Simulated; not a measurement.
# COSe: ladder of basis sets from a Python script

How does the energy of COSe converge with the basis? A script is to give a ladder of basis sets; the system is COSe.

Program: an electronic-structure code through its Python package. The levels of theory stand in the script. These are calculated values, not measurements.

**1. Starting point**

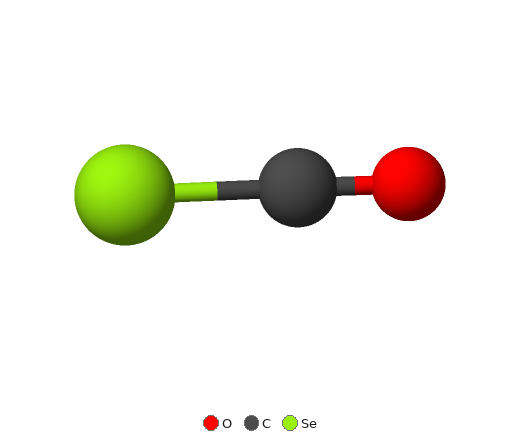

The starting structure, viewed from a chosen angle; oxygen red, carbon dark grey, selenium green.

The script holds or builds the structure itself.

**2. Script**

File run_basis.py:

```python
"""Basis-set convergence for COSe."""

from dataclasses import dataclass

import dft


@dataclass(frozen=True)
class RunConfig:
    xc: str = "PBE0"
    vdw: str = "d3bj"


cfg = RunConfig()

mol = (
    dft.Crystal.molecule()
    .atom("O", (-0.8568, 1.0123, -0.3674))
    .atom("C", (-0.1373, 0.1426, -0.0567))
    .atom("Se", (0.9831, -1.2198, 0.4109))
)

calc = mol.calculation().functional(cfg.xc, dispersion=cfg.vdw)

energies = {}
for basis in ["cc-pVDZ", "cc-pVTZ", "cc-pVQZ"]:
    summary = calc.basis(gaussian=basis).run(threads=1, pin="off").report
    size = summary["n_frozen"] + summary["n_occupied"][0] + summary["n_virtual"][0]
    energies[basis] = (summary["reference_energy_ev"] / 27.211386246, summary["free_energy_ev"] / 27.211386246)
    print(f"{basis:14s} {size:4d} orbitals  reference {energies[basis][0]:14.6f} Ha  total {energies[basis][1]:14.6f} Ha")

last = energies["cc-pVQZ"][1]
for basis, (_, total) in energies.items():
    print(f"{basis:14s} lies {27.211386 * (total - last):9.4f} eV above cc-pVQZ")
```

**3. The input behind the calls**

The engine receives this input (first run):

```yaml
crystal:
  periodic: [false, false, false]
  atoms:
    - { symbol: O, position_ang: [-0.8568, 1.0123, -0.3674] }
    - { symbol: C, position_ang: [-0.1373, 0.1426, -0.0567] }
    - { symbol: Se, position_ang: [0.9831, -1.2198, 0.4109] }
basis:
  gaussian:
    orbitals: cc-pVDZ
hamiltonian:
  xc: pbe0
  dispersion: d3bj
```

**4. Launch**

On the command line:

```sh
> python run_basis.py
```

Standard output:

```text
cc-pVDZ          55 orbitals  reference   -2514.459053 Ha  total   -2514.460576 Ha
cc-pVTZ         103 orbitals  reference   -2514.562540 Ha  total   -2514.564063 Ha
cc-pVQZ         178 orbitals  reference   -2514.574594 Ha  total   -2514.576117 Ha
cc-pVDZ        lies    3.1440 eV above cc-pVQZ
cc-pVTZ        lies    0.3280 eV above cc-pVQZ
cc-pVQZ        lies    0.0000 eV above cc-pVQZ
```

Run time: 7.5 s. Hardware: 1 thread of Intel Xeon Platinum 8259CL at 2.50GHz (Skylake/Cascade Lake), shared host; peak memory 0.38 GiB.

**5. Inputs of later runs**

The engine's inputs for the other runs:

Run 2, against run 1:

```diff
@@ -9 +9 @@
-    orbitals: cc-pVDZ
+    orbitals: cc-pVTZ
```

Run 3, against run 1:

```diff
@@ -9 +9 @@
-    orbitals: cc-pVDZ
+    orbitals: cc-pVQZ
```

**6. The engine's runs**

The 3 runs, in the order started:

| run | basis | energy (eV) | SCF cycles | CPU time (s) |
| --- | --- | --- | --- | --- |
| 1 | cc-pVDZ | -68421.9579 | 17 | 1.5 |
| 2 | cc-pVTZ | -68424.7740 | 14 | 1.7 |
| 3 | cc-pVQZ | -68425.1020 | 16 | 3.8 |

**7. Outcome**

| quantity | value |
| --- | --- |
| runs compared | 3 |
| change of the total from set to set | -2.816, -0.328 eV |

What this shows: Against cc-pVDZ: cc-pVTZ -103.5 mHa and cc-pVQZ -115.5 mHa. The last step alone is -12.05 mHa. From the first set to the last the time grows from 1.5 to 3.8 s. Caveats:
- The drop along the ladder measures the basis error, and is no property of the molecule.
- The geometry is a force-field or estimated start, not a minimum of this method, and the last set is no limit. Much of the fall in a total is atomic energy, which cancels in bond and reaction energies.
- Total less reference energy is the dispersion correction.
